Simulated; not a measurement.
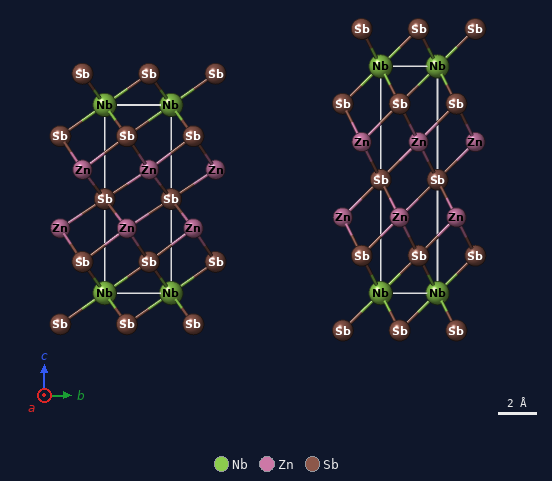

Two geometries of a crystal of NbZn$_{2}$Sb$_{3}$ (built on the CaSm2S3-164 type type), drawn at one scale. One is the start of a relaxation, the other its converged end. The picture is a ball-and-stick view of the cell of the calculation, seen along the a axis.

The calculation used an electronic-structure code, DFT, PBEsol, plane waves, PAW. Settings: plane-wave cutoff 420 eV; k-point mesh 6 × 6 × 2; occupations fermi dirac; smearing width 0.03 eV; no spin polarisation; cell and atoms relaxed; force threshold 0.01 eV/Å; at most 120 steps.

**Which one is relaxed?**

The right one is the relaxed one. The largest moves relative to the cell, 0.12 Å, are those of Zn atoms. By element the largest moves are Zn 0.12 Å, Sb 0.01 Å. Nb stays in place. The drawn cell changes as follows: a = b 4.080 → 3.482 Å (−14.7 %), c 9.986 → 12.036 Å (+20.5 %); the volume changes by −12.2 %. Among the contacts that change: Sb–Zn 2.952 → 2.857 Å, Nb–Sb 2.880 → 2.826 Å, Sb–Zn 2.824 → 2.837 Å. Among the angles between lasting bonds that change: Zn–Sb–Zn 87.5° → 104.3°, Zn–Sb–Zn 92.5° → 75.7°, Sb–Zn–Sb 92.5° → 75.7°. The space group stays P-3m1 (No. 164). The energy falls by 165 meV per atom in 12 accepted moves (15 points after the start). Largest force component: 0.077 eV/Å at the start, 0.0055 eV/Å at the end. The pressure goes from −5.42 to 0.00 GPa. The line search rejected the trial step at point 6 of the run. The SCF was repeated twice at an unchanged geometry on a basis and grid sized afresh for the cell, which shifted the energy by 4.1 meV per atom at most. Cost: 110 s on 2 threads of Intel(R) Xeon(R) Processor @ 2.50GHz (Skylake/Cascade Lake), on a shared host, peak memory 0.53 GiB.
